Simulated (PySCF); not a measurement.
## Electronic structure of C6H16P2 in real space

```xyz
24

C    -2.8171    0.3196   -1.0903
C    -1.4983   -0.4148   -0.8735
C    -0.7174    0.0881    0.3438
C    -1.4572   -0.2073    1.6446
P     0.9672   -0.7505    0.3881
C     1.7342    0.1947    1.7789
C     1.7862    0.1925   -0.9988
P     3.5845   -0.2908   -1.0127
H    -2.6535    1.3949   -1.1276
H    -3.2684    0.0099   -2.0302
H    -3.5234    0.1059   -0.2928
H    -1.6893   -1.4840   -0.7557
H    -0.8842   -0.2890   -1.7686
H    -0.5624    1.1721    0.2509
H    -2.4290    0.2809    1.6563
H    -1.6067   -1.2800    1.7547
H    -0.8948    0.1507    2.5038
H     1.4622    1.2496    1.7378
H     2.8167    0.0946    1.7006
H     1.4194   -0.2322    2.7292
H     1.3291   -0.0734   -1.9539
H     1.7009    1.2729   -0.8428
H     3.3584   -1.6060   -1.4117
H     3.8310    0.1216   -2.3224
```

Geometry: GFN2-xTB.

All numbers below come from PBE0/pcSseg-1, SCF density, gas phase, non-relativistic (PySCF 2.14.0).

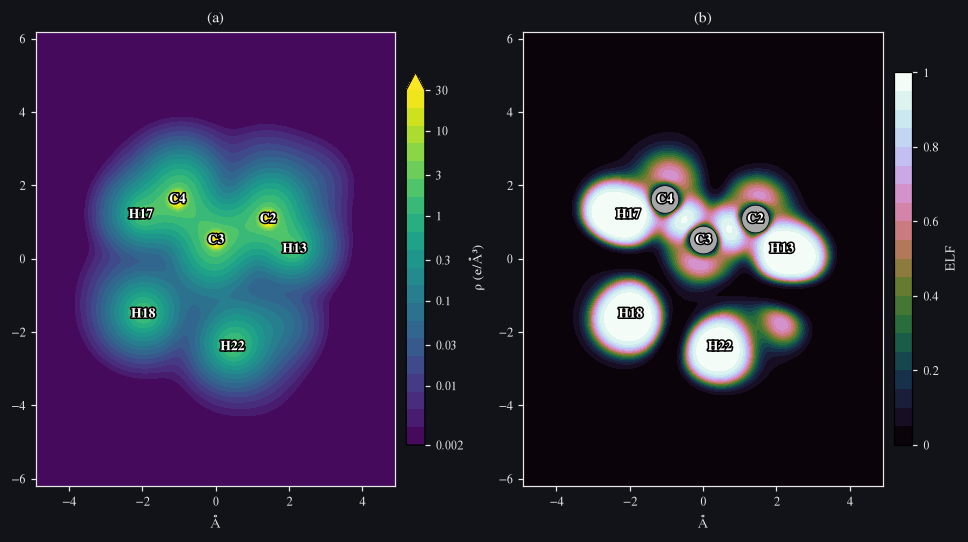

Figure 1. (a) electron density; (b) electron localisation function on the plane of atoms C2, C3 and C4. Grey discs cover the atomic cores in the ELF map.

> What does the map show?

Atoms in the plane: C and H. C–C (1.53 Å): ρ is about 1.6 e/Å³ halfway; the ELF peaks at about 0.95 between the atoms: a shared electron pair. C–H (1.09 Å): the density is about 2 e/Å³ at the midpoint; the ELF climbs to about 1 towards the hydrogen, as it does in any bond to H (a covalent bond by its length).

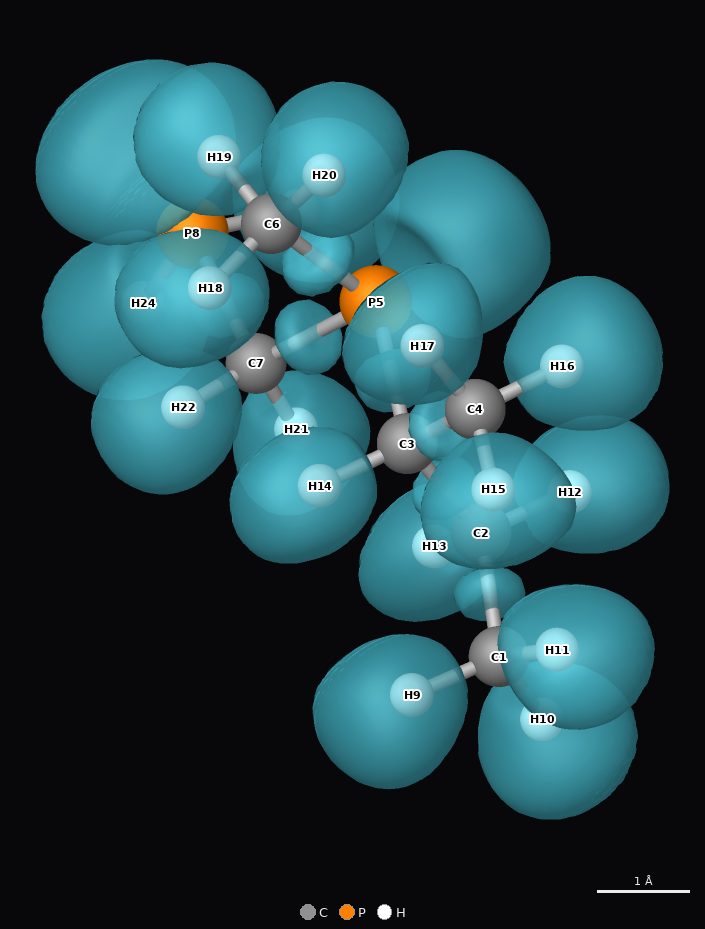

Figure 2. Isosurface of the electron localisation function at 0.85 (cyan), seen at an oblique angle. Core shells and regions of very low density are left out.

> Where are the electrons localised?

The surface consists of three regions between bonded C–C atoms (shared pairs), four regions between bonded C–P atoms (shared pairs), 16 regions around hydrogen nuclei and two lobes on P, pointing away from the bonds (lone pairs). Profiles from the grid: C–P (1.85 Å): the ELF peaks at about 0.95 between the atoms: localised, covalent bonding.

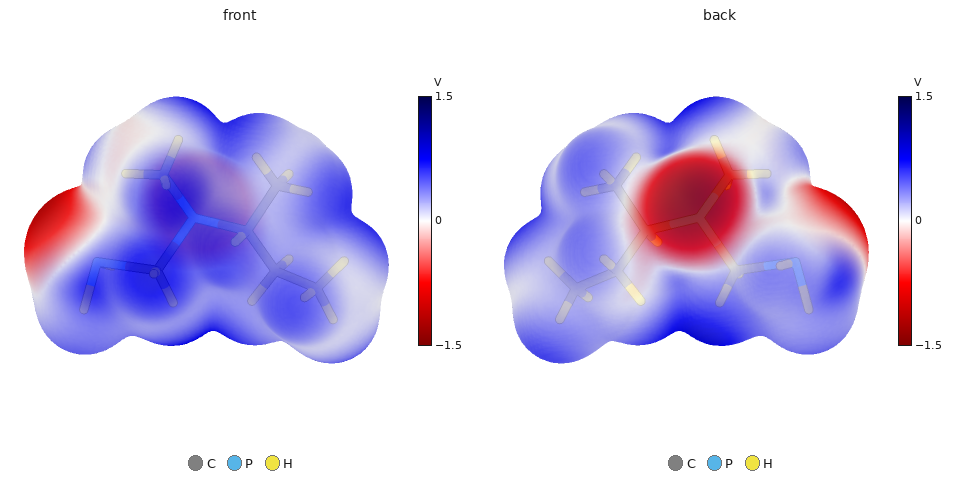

Figure 3. The electrostatic potential painted on the density surface at 0.002 e/bohr³, seen from the front and from behind; red is negative and blue positive.

> Which sites attract a positive test charge, and which a negative one?

A positive charge is drawn to the negative regions and a negative charge to the positive ones. The most negative region (about −1.3 V, or −30 kcal/mol for a unit charge) lies over P5, the most positive (about +0.9 V, or +21 kcal/mol for a unit charge) over H21 and H22.

Time and hardware: the PBE0/pcSseg-1 NMR shielding run behind this (24 atoms in its input) took 75 s of wall time on one thread of Arm Neoverse V1, with a peak memory of 1.1 GiB. The host was shared with other jobs.
